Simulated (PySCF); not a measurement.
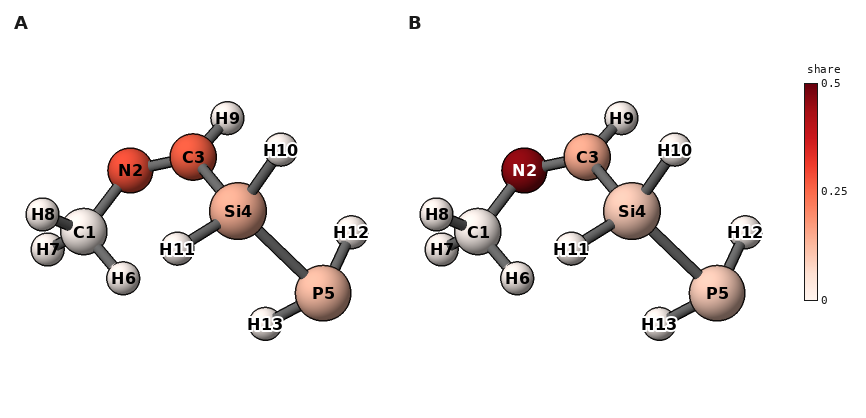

Each panel colours the atoms by their Löwdin share in one orbital (up to four of the largest shares; other atoms are shown as zero). Geometry: a frame of a GFN2-xTB molecular-dynamics simulation, not a minimum. Computed with PBE0/def2-SVPD (PySCF 2.14.0).

> The panels show the HOMO, LUMO, in some order. Which is which?

A: LUMO, −1.01 eV; N2 0.28, C3 0.26, Si4 0.14, P5 0.12
B: HOMO, −6.50 eV; N2 0.46, C3 0.15, Si4 0.10, P5 0.09

Cost: the TDDFT PBE0/def2-SVPD run behind this (13 atoms in its input) took 38 s (wall time) on one thread (processor not recorded).
